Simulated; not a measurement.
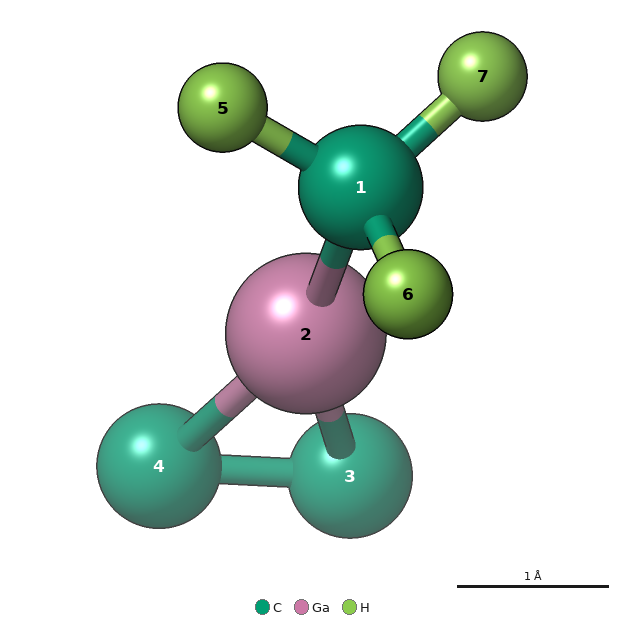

Orthographic view. Depth is shown by fading: the farther an atom, the more it takes the colour of the background. The computed structure is the end point of a PBE-D4/def2-SVP optimisation. No frequency run is at hand to confirm it as a minimum.

Give the geometry as a Z-matrix, atoms in numerical order, with these reference atoms: 2 to 1; 3 to 2, 1; 4 to 3, 2, 1; 5 to 1, 2, 4; 6 to 1, 5, 2; 7 to 1, 6, 5.

```
C  
Ga   1   1.942
C    2   1.942   1   160.5
C    3   1.293   2    70.3   1  -179.9
H    1   1.107   2   109.4   4   -19.2
H    1   1.107   5   109.4   2  -120.2
H    1   1.107   6   109.4   5   119.8
```

Timing: a run of the calculation behind this (7 atoms in its input) took 20 s of wall time on 2 threads of Intel Xeon Platinum 8259CL. The host was shared, and the program was a development build.
